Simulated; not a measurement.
# 1T-ZrSSe bilayer, like faces together: electron bands

1T-ZrSSe bilayer, like faces together; a = 3.696 Å in the plane. These bands were computed with PBE (a plane-wave cutoff of 420 eV and 12 × 12 × 1 k-points). Zero is the top of the valence band.

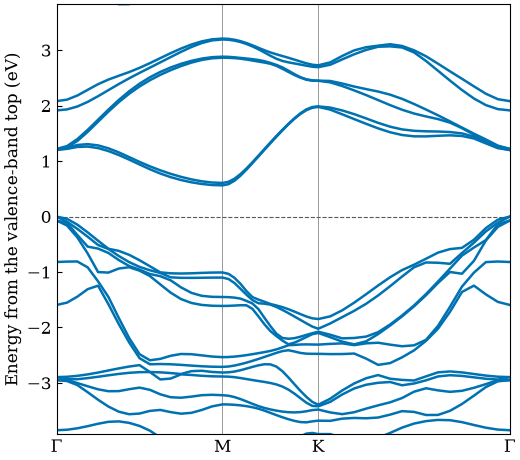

On the lines shown, the highest filled state is at Γ, the lowest empty one at M. The gap between them is 0.56 eV and indirect; the smallest vertical gap is 1.20 eV, at Γ. Gaps from PBE tend to fall short of measured ones, often by a third or more. Spin–orbit coupling isn't included.

| point | highest filled (eV) | lowest empty (eV) | difference (eV) |
| --- | --- | --- | --- |
| Γ | 0.00 | 1.20 | 1.20 |
| M | −1.01 | 0.56 | 1.57 |
| K | −1.85 | 1.98 | 3.83 |

Measured cost: 20 s on 4 threads of Intel Xeon 6975P-C (Granite Rapids), shared host (SCF, bands and DOS, PBE-D3(BJ), ZrSeS, 6 atoms, k-mesh 12×12×1, cutoff 420 eV).
